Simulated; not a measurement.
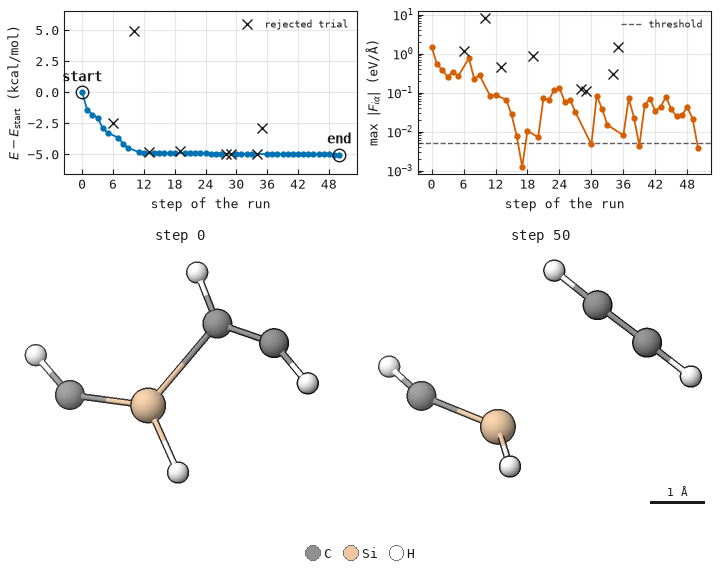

First and last geometry of a relaxation of C$_{3}$H$_{4}$Si, with the history of the run. A ball-and-stick model, seen at a tilt.



These are results of an electronic-structure code, RKS PBE0-D4/def2-TZVP, not measurements. Settings: force threshold 0.005 eV/Å; at most 200 steps.

**What do the curves and the structures tell?**

It converged. An H atom moves most after the best rigid fit: 0.64 Å. By element the largest moves are H 0.64 Å, C 0.59 Å, Si 0.57 Å. Some distances before and after: C–Si 2.038 → 3.109 Å, C–Si 2.796 → 3.452 Å, C–C 1.278 → 1.199 Å, C–Si 1.676 → 1.634 Å. Bonds break: C–Si (2.04 → 3.11 Å). Among the angles between lasting bonds that change: C–C–H 134.5° → 178.4°, C–C–H 152.2° → 179.4°, Si–C–H 143.1° → 152.0°. After 42 accepted moves (50 points after the start) the energy has fallen by 5.00 kcal/mol. Largest force component: 1.5 eV/Å at the start, 0.0039 eV/Å at the end. The line search rejected the trial steps at points 6, 10, 13, 19, 28, 29, 34, 35 of the run, counted from 0. The forces were under the threshold at step 17 (counted from 0), but the run went on from there. Cost: 2.4 min on 2 threads of Arm Neoverse V1, with other jobs on the host.
